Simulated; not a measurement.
# Geometry relaxation, with input and output: CH$_{4}$ClInO

- system: CH$_{4}$ClInO
- method: RHF/def2-SVP

The input holds or restrains some coordinates.

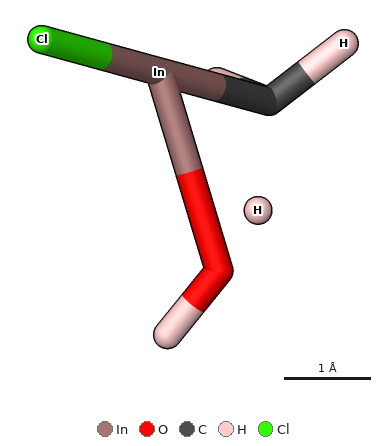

Figure 1. The structure as given in the input (stick view, seen at a tilt). Sticks mark near contacts. Bond lengths as drawn: Cl–In 2.36 Å, C–H 1.11 Å, C–In 2.15 Å, H–O 0.98 Å and In–O 2.43 Å.

The input
```yaml
crystal:
  periodic: [false, false, false]
  atoms:
    - { symbol: In, position_ang: [-0.083346, 0.855279, 0.907512] }
    - { symbol: O, position_ang: [-0.208205, -1.517953, 0.395576] }
    - { symbol: C, position_ang: [0.527286, 0.429632, -1.112193] }
    - { symbol: H, position_ang: [0.167573, -0.825899, -0.615291] }
    - { symbol: Cl, position_ang: [-0.723043, 1.305451, 3.129558] }
    - { symbol: H, position_ang: [-1.039252, -2.02959, 0.352083] }
    - { symbol: H, position_ang: [-0.193414, 0.961401, -1.771872] }
    - { symbol: H, position_ang: [1.552401, 0.821779, -1.285373] }
basis:
  gaussian: { orbitals: def2-SVP }
hamiltonian:
  xc: hf
output:
  forces: true
relax:
  f_tol: 0.02
  max_steps: 120
  constraints: [{ distance: [1, 3] }, { distance: [0, 1] }, { distance: [2, 3] }]
  escape_saddle: false
```

Hardware: 1 thread of Arm Neoverse V2, 24 GiB of memory available, shared host.

Run as:
```bash
dft run input.yaml --threads 1 --pin off --max-ram 2560MiB --backend cpu --events-out ev --progress --plain --runs-dir out
```

What the program printed
```
The last accepted step is kept in [file] (removed where the run ends without a failure and the disk answers)
Engine: dft, aarch64-unknown-linux-gnu
Functional definition: HF
  exchange = exact_x
  correlation = 0
1064 factors; integrals over basis functions are off by at most 2.5e-4 eV
mean field evaluation 1: about -20771.3983 eV, gradient 4.1e1 eV
mean field evaluation 2: about -20771.4692 eV, gradient 4.1e1 eV
mean field evaluation 4: about -20775.3332 eV, gradient 3.1e0 eV
mean field evaluation 8: about -20775.3840 eV, gradient 1.4e-1 eV
mean field -20775.38427917 eV, -763.4812901981 hartree, gradient 4.7e-5 eV, S^2 0.000000; 0 other end points of the search recorded, 0 dependent functions left out
the calculation of the forces begins
reference -20775.38427917 eV, -763.4812901981 hartree; 28, 28 occupied and 64, 64 virtual orbitals, 1064 factors
relax step   1: F+E_penalty+E_count = -20775.38427917 eV  Δ(F+E_penalty+E_count) = +0.000e0 eV  max|allowed force component| = 1.478e0 eV/Å  Δτ_max = 0.0000 Å  (39 SCF iters, accepted)
  distance O 1 - H 3 held at 1.281405 Å   reaction = -8.3122e-1 eV/Å
  distance In 0 - O 1 held at 2.431028 Å   reaction = +9.1953e-1 eV/Å
  distance C 2 - H 3 held at 1.397377 Å   reaction = -1.2362e-1 eV/Å
these checks for a lower state are left out or cut short: starts, cluster_reference, orbital_swaps, neighbouring_geometries, increment
1064 factors; integrals over basis functions are off by at most 2.6e-4 eV
mean field evaluation 16: about -20775.3590 eV, gradient 1.6e-3 eV
mean field -20775.35903006 eV, -763.4803623107 hartree, gradient 8.1e-5 eV, S^2 0.000000; 0 other end points of the search recorded, 0 dependent functions left out
the calculation of the forces begins
reference -20775.35903006 eV, -763.4803623107 hartree; 28, 28 occupied and 64, 64 virtual orbitals, 1064 factors
relax step   2: F+E_penalty+E_count = -20775.35903006 eV  Δ(F+E_penalty+E_count) = +2.525e-2 eV  max|allowed force component| = 1.283e0 eV/Å  Δτ_max = 0.1504 Å  (37 SCF iters, rejected (line search))
  distance O 1 - H 3 held at 1.281405 Å   reaction = -6.6043e-1 eV/Å
  distance In 0 - O 1 held at 2.431028 Å   reaction = +7.3561e-1 eV/Å
  distance C 2 - H 3 held at 1.397377 Å   reaction = +4.2036e-1 eV/Å
these checks for a lower state are left out or cut short: starts, cluster_reference, orbital_swaps, neighbouring_geometries, increment
1064 factors; integrals over basis functions are off by at most 2.5e-4 eV
mean field -20775.43000985 eV, -763.4829707697 hartree, gradient 8.1e-5 eV, S^2 0.000000; 0 other end points of the search recorded, 0 dependent functions left out
the calculation of the forces begins
reference -20775.43000985 eV, -763.4829707697 hartree; 28, 28 occupied and 64, 64 virtual orbitals, 1064 factors
relax step   3: F+E_penalty+E_count = -20775.43000985 eV  Δ(F+E_penalty+E_count) = -4.573e-2 eV  max|allowed force component| = 1.113e0 eV/Å  Δτ_max = 0.0743 Å  (38 SCF iters, accepted)
  distance O 1 - H 3 held at 1.281405 Å   reaction = -6.4015e-1 eV/Å
  distance In 0 - O 1 held at 2.431028 Å   reaction = +9.4430e-1 eV/Å
  distance C 2 - H 3 held at 1.397377 Å   reaction = +1.9194e-1 eV/Å
these checks for a lower state are left out or cut short: starts, cluster_reference, orbital_swaps, neighbouring_geometries, increment
1064 factors; integrals over basis functions are off by at most 2.5e-4 eV
mean field evaluation 32: about -20775.4600 eV, gradient 8.4e-6 eV
mean field -20775.45998321 eV, -763.4840722706 hartree, gradient 8.6e-5 eV, S^2 0.000000; 0 other end points of the search recorded, 0 dependent functions left out
the calculation of the forces begins
reference -20775.45998321 eV, -763.4840722706 hartree; 28, 28 occupied and 64, 64 virtual orbitals, 1064 factors
relax step   4: F+E_penalty+E_count = -20775.45998321 eV  Δ(F+E_penalty+E_count) = -2.997e-2 eV  max|allowed force component| = 2.716e-1 eV/Å  Δτ_max = 0.1000 Å  (37 SCF iters, accepted)
  distance O 1 - H 3 held at 1.281405 Å   reaction = -1.0336e-1 eV/Å
  distance In 0 - O 1 held at 2.431028 Å   reaction = +1.4629e0 eV/Å
  distance C 2 - H 3 held at 1.397377 Å   reaction = +9.4182e-1 eV/Å
these checks for a lower state are left out or cut short: starts, cluster_reference, orbital_swaps, neighbouring_geometries, increment
1064 factors; integrals over basis functions are off by at most 2.4e-4 eV
mean field -20775.46159215 eV, -763.4841313980 hartree, gradient 8.6e-5 eV, S^2 0.000000; 0 other end points of the search recorded, 0 dependent functions left out
the calculation of the forces begins
reference -20775.46159215 eV, -763.4841313980 hartree; 28, 28 occupied and 64, 64 virtual orbitals, 1064 factors
relax step   5: F+E_penalty+E_count = -20775.46159215 eV  Δ(F+E_penalty+E_count) = -1.609e-3 eV  max|allowed force component| = 1.185e-1 eV/Å  Δτ_max = 0.0336 Å  (38 SCF iters, accepted)
  distance O 1 - H 3 held at 1.281405 Å   reaction = -1.8526e-1 eV/Å
  distance In 0 - O 1 held at 2.431028 Å   reaction = +1.4376e0 eV/Å
  distance C 2 - H 3 held at 1.397377 Å   reaction = +8.4089e-1 eV/Å
these checks for a lower state are left out or cut short: starts, cluster_reference, orbital_swaps, neighbouring_geometries, increment
1064 factors; integrals over basis functions are off by at most 2.5e-4 eV
mean field -20775.46572781 eV, -763.4842833804 hartree, gradient 8.6e-5 eV, S^2 0.000000; 0 other end points of the search recorded, 0 dependent functions left out
the calculation of the forces begins
reference -20775.46572781 eV, -763.4842833804 hartree; 28, 28 occupied and 64, 64 virtual orbitals, 1064 factors
relax step   6: F+E_penalty+E_count = -20775.46572781 eV  Δ(F+E_penalty+E_count) = -4.136e-3 eV  max|allowed force component| = 7.711e-2 eV/Å  Δτ_max = 0.0186 Å  (40 SCF iters, accepted)
  distance O 1 - H 3 held at 1.281405 Å   reaction = -2.0333e-1 eV/Å
  distance In 0 - O 1 held at 2.431028 Å   reaction = +1.4076e0 eV/Å
  distance C 2 - H 3 held at 1.397377 Å   reaction = +8.0257e-1 eV/Å
these checks for a lower state are left out or cut short: starts, cluster_reference, orbital_swaps, neighbouring_geometries, increment
1064 factors; integrals over basis functions are off by at most 2.5e-4 eV
mean field -20775.46668155 eV, -763.4843184299 hartree, gradient 9.0e-5 eV, S^2 0.000000; 0 other end points of the search recorded, 0 dependent functions left out
the calculation of the forces begins
reference -20775.46668155 eV, -763.4843184299 hartree; 28, 28 occupied and 64, 64 virtual orbitals, 1064 factors
relax step   7: F+E_penalty+E_count = -20775.46668155 eV  Δ(F+E_penalty+E_count) = -9.537e-4 eV  max|allowed force component| = 3.374e-1 eV/Å  Δτ_max = 0.0756 Å  (37 SCF iters, accepted)
  distance O 1 - H 3 held at 1.281405 Å   reaction = -1.4320e-1 eV/Å
  distance In 0 - O 1 held at 2.431028 Å   reaction = +1.6172e0 eV/Å
  distance C 2 - H 3 held at 1.397377 Å   reaction = +8.8828e-1 eV/Å
these checks for a lower state are left out or cut short: starts, cluster_reference, orbital_swaps, neighbouring_geometries, increment
1064 factors; integrals over basis functions are off by at most 2.5e-4 eV
mean field -20775.46832381 eV, -763.4843787818 hartree, gradient 7.5e-6 eV, S^2 0.000000; 0 other end points of the search recorded, 0 dependent functions left out
the calculation of the forces begins
reference -20775.46832381 eV, -763.4843787818 hartree; 28, 28 occupied and 64, 64 virtual orbitals, 1064 factors
relax step   8: F+E_penalty+E_count = -20775.46832381 eV  Δ(F+E_penalty+E_count) = -1.642e-3 eV  max|allowed force component| = 9.177e-3 eV/Å  Δτ_max = 0.0167 Å  (42 SCF iters, accepted)
  distance O 1 - H 3 held at 1.281405 Å   reaction = -2.7287e-1 eV/Å
  distance In 0 - O 1 held at 2.431028 Å   reaction = +1.4584e0 eV/Å
  distance C 2 - H 3 held at 1.397377 Å   reaction = +8.1847e-1 eV/Å
1064 factors; integrals over basis functions are off by at most 2.5e-4 eV
mean field evaluation 64: about -20775.3609 eV, gradient 6.5e-1 eV
```

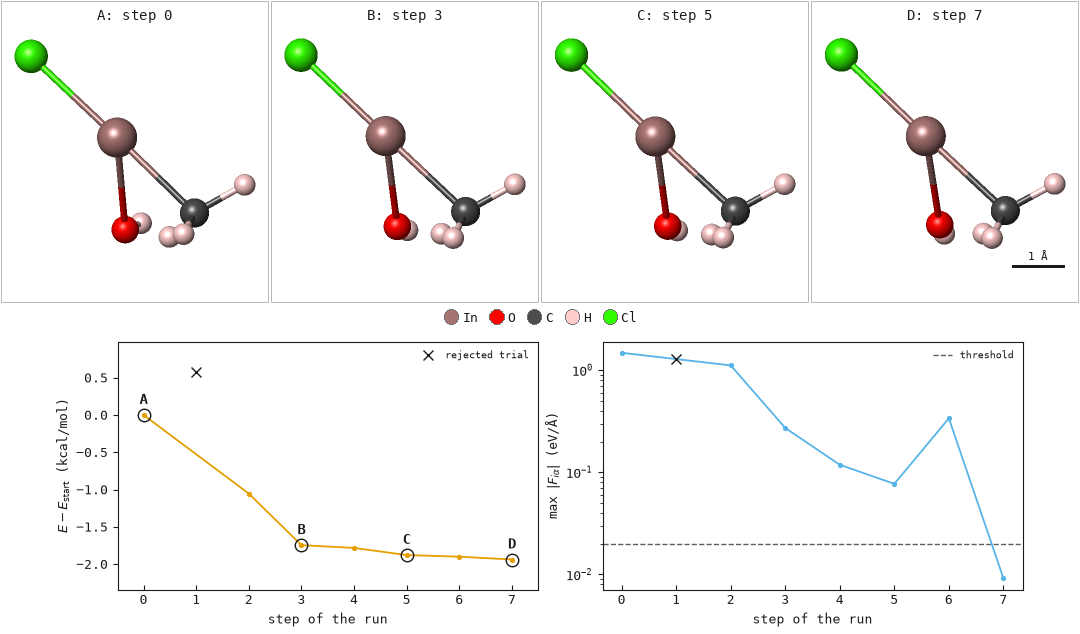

Figure 2. Frames of the restrained relaxation (ball-and-stick view, seen at a tilt) above the curves, on which the letters mark them (the first geometry is step 0 here and step 1 in the log).

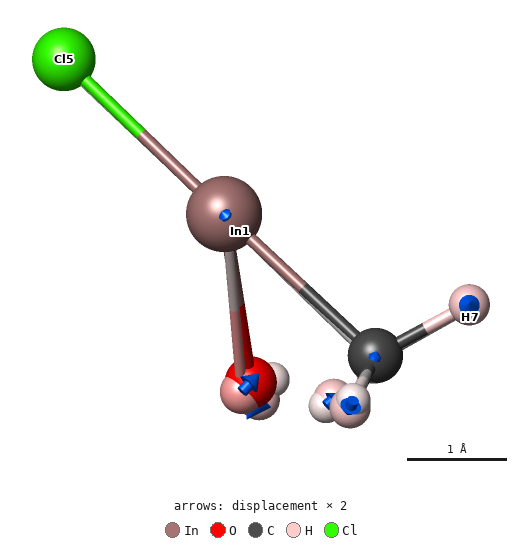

Figure 3. Start (faint) and end (solid) with the displacements as blue arrows, magnified 2 times (ball-and-stick view, seen at a tilt). The two geometries are laid on each other by the best rigid fit. H6 moves most after the best rigid fit: 0.25 Å. By element the largest moves are H 0.25 Å, O 0.13 Å, C 0.05 Å, In 0.05 Å, Cl 0.04 Å. Among the contacts that change: O2–H6 0.977 → 0.944 Å, C3–H7 1.112 → 1.091 Å, In1–Cl5 2.356 → 2.335 Å, In1–C3 2.152 → 2.165 Å. Among the angles that change: In1–O2–H6 124.4° → 145.7°, In1–C3–H7 106.1° → 109.4°. The energy falls by 1.94 kcal/mol in 7 geometry steps. The largest force component goes from 1.5 to 0.0092 eV/Å. The line search rejected the trial step at point 1 (counted from 0) and went back. (Atoms are counted from 1 in the order of the input.)

```
mean field -20775.46832381 eV, -763.4843787818 hartree, gradient 7.5e-6 eV, S^2 0.000000; 1 other end points of the search recorded, 0 dependent functions left out
the calculation of the forces begins
reference -20775.46832381 eV, -763.4843787818 hartree; 28, 28 occupied and 64, 64 virtual orbitals, 1064 factors
Total energy: -20775.46832381 eV, -763.4843787818 hartree
Atom 0 at    -0.068194     0.890137     0.936631 Å, force    -0.149710    -1.403206    -0.346365 eV/Å
Atom 1 at    -0.320259    -1.457538     0.358026 Å, force     0.068478     1.270482     0.561811 eV/Å
Atom 2 at     0.497492     0.469898    -1.110130 Å, force    -0.252445    -0.729588     0.266480 eV/Å
Atom 3 at     0.081442    -0.784264    -0.655551 Å, force     0.328539     0.877966    -0.488236 eV/Å
Atom 4 at    -0.726056     1.338682     3.132050 Å, force    -0.000494    -0.000201     0.001211 eV/Å
Atom 5 at    -0.884584    -2.213912     0.395521 Å, force     0.002336     0.000211    -0.003697 eV/Å
Atom 6 at    -0.129626     1.053089    -1.785844 Å, force     0.003755    -0.009177     0.006016 eV/Å
Atom 7 at     1.549784     0.704007    -1.270701 Å, force    -0.000459    -0.006487     0.002779 eV/Å
Dipole moment:    -0.013247     0.351522    -0.215943 e Å
```

Trajectory as extended XYZ (Å, eV, eV/Å), 8 frames, from step=1 to step=8
```
8
Properties=species:S:1:pos:R:3:forces:R:3 step=1 energy=-20775.38428
In   -0.0833    0.8553    0.9075   -0.0821  -1.2054   0.2901
O    -0.2082   -1.5180    0.3956   -1.5605   0.4268   0.3324
C     0.5273    0.4296   -1.1122   -0.1503   0.2640  -0.3418
H     0.1676   -0.8259   -0.6153    0.3930   0.6059  -0.3559
Cl   -0.7230    1.3055    3.1296    0.0465  -0.0483  -0.2640
H    -1.0393   -2.0296    0.3521    1.4782   0.7508   0.0470
H    -0.1934    0.9614   -1.7719    0.5257  -0.3814   0.2625
H     1.5524    0.8218   -1.2854   -0.6505  -0.4123   0.0296
8
Properties=species:S:1:pos:R:3:forces:R:3 step=2 energy=-20775.35903 accepted=F
In   -0.0727    0.8927    0.9871   -0.0856  -1.2802  -0.7966
O    -0.2684   -1.4618    0.4143   -1.2410  -0.1295   0.1042
C     0.4980    0.4847   -1.0728    0.2758  -0.7452  -0.6238
H     0.1587   -0.7790   -0.5824    0.1906   0.9131  -0.3778
Cl   -0.7258    1.3272    3.1820    0.0025  -0.0049   0.0286
H    -0.9707   -2.1263    0.2595    1.2832   1.2405   0.4482
H    -0.1621    0.9293   -1.8428    0.1001   0.0032   0.7178
H     1.5431    0.7333   -1.3448   -0.5257   0.0030   0.4994
8
Properties=species:S:1:pos:R:3:forces:R:3 step=3 energy=-20775.43001
In   -0.0745    0.8740    0.9365   -0.0661  -1.2850  -0.2437
O    -0.2367   -1.4928    0.4056   -1.1179   0.3767   0.2404
C     0.5117    0.4477   -1.1009    0.0041  -0.1705  -0.2266
H     0.1588   -0.8097   -0.6039    0.2729   0.7193  -0.3718
Cl   -0.7243    1.3170    3.1361   -0.0087   0.0029  -0.0075
H    -1.0019   -2.0830    0.3163    1.1127   0.7843   0.1834
H    -0.1797    0.9690   -1.7871    0.2737  -0.2187   0.2912
H     1.5465    0.7779   -1.3027   -0.4706  -0.2089   0.1346
8
Properties=species:S:1:pos:R:3:forces:R:3 step=4 energy=-20775.45998
In   -0.0763    0.8841    0.9404   -0.0108  -1.3307  -0.3913
O    -0.2685   -1.4747    0.3844    0.1329   1.4320   0.4654
C     0.5090    0.4605   -1.1241   -0.5053  -0.7772   0.6078
H     0.1085   -0.7818   -0.6254    0.3567   0.6991  -0.5451
Cl   -0.7359    1.3184    3.1429   -0.0026  -0.0070  -0.0374
H    -0.9344   -2.1411    0.3618   -0.1100  -0.1342   0.0140
H    -0.1524    1.0182   -1.7851    0.0250   0.0520  -0.0891
H     1.5501    0.7165   -1.2949    0.1141   0.0661  -0.0243
8
Properties=species:S:1:pos:R:3:forces:R:3 step=5 energy=-20775.46159
In   -0.0450    0.8843    0.9473   -0.2200  -1.3984  -0.4150
O    -0.2809   -1.4667    0.3754    0.1408   1.2439   0.5244
C     0.5024    0.4572   -1.1158   -0.1458  -0.7280   0.4041
H     0.1293   -0.8029   -0.6411    0.1656   0.9126  -0.3946
Cl   -0.7432    1.3219    3.1365    0.0322  -0.0031  -0.0314
H    -0.9431   -2.1387    0.3671   -0.0411  -0.0927   0.0131
H    -0.1585    1.0088   -1.7832   -0.0312   0.0501  -0.0206
H     1.5390    0.7362   -1.2862    0.0995   0.0156  -0.0799
8
Properties=species:S:1:pos:R:3:forces:R:3 step=6 energy=-20775.46573
In   -0.0601    0.8852    0.9408   -0.1199  -1.3728  -0.3576
O    -0.2771   -1.4702    0.3796    0.0500   1.2429   0.4799
C     0.5036    0.4604   -1.1142   -0.2478  -0.6931   0.3519
H     0.1142   -0.7935   -0.6358    0.2683   0.8222  -0.4380
Cl   -0.7386    1.3227    3.1343    0.0080   0.0019  -0.0143
H    -0.9343   -2.1488    0.3662    0.0041  -0.0286   0.0218
H    -0.1529    1.0210   -1.7801    0.0058   0.0161  -0.0287
H     1.5451    0.7235   -1.2908    0.0316   0.0115  -0.0149
8
Properties=species:S:1:pos:R:3:forces:R:3 step=7 energy=-20775.46668
In   -0.0661    0.8918    0.9374   -0.1451  -1.4249  -0.3737
O    -0.3181   -1.4560    0.3591    0.3183   1.5941   0.5544
C     0.5002    0.4679   -1.1122   -0.2614  -0.7408   0.2964
H     0.0862   -0.7863   -0.6558    0.3212   0.8968  -0.4745
Cl   -0.7313    1.3281    3.1335    0.0027   0.0061  -0.0018
H    -0.8891   -2.1987    0.4006   -0.2476  -0.3374   0.0069
H    -0.1322    1.0466   -1.7860   -0.0044   0.0069  -0.0094
H     1.5503    0.7068   -1.2765    0.0164  -0.0008   0.0016
8
Properties=species:S:1:pos:R:3:forces:R:3 step=8 energy=-20775.46832
In   -0.0682    0.8901    0.9366   -0.1497  -1.4032  -0.3464
O    -0.3203   -1.4575    0.3580    0.0685   1.2705   0.5618
C     0.4975    0.4699   -1.1101   -0.2524  -0.7296   0.2665
H     0.0814   -0.7843   -0.6556    0.3285   0.8780  -0.4882
Cl   -0.7261    1.3387    3.1321   -0.0005  -0.0002   0.0012
H    -0.8846   -2.2139    0.3955    0.0023   0.0002  -0.0037
H    -0.1296    1.0531   -1.7858    0.0038  -0.0092   0.0060
H     1.5498    0.7040   -1.2707   -0.0005  -0.0065   0.0028
```

Key numbers

```csv
quantity,value
outcome,converged under the restraints of the input
total energy,−20775.4683 eV
mean-field energy,−20775.4683 eV
"largest force (length of the vector) at the end, held atoms and coordinates included",1.453 eV/Å
wall time,19 s
peak memory,0.18 GiB
```
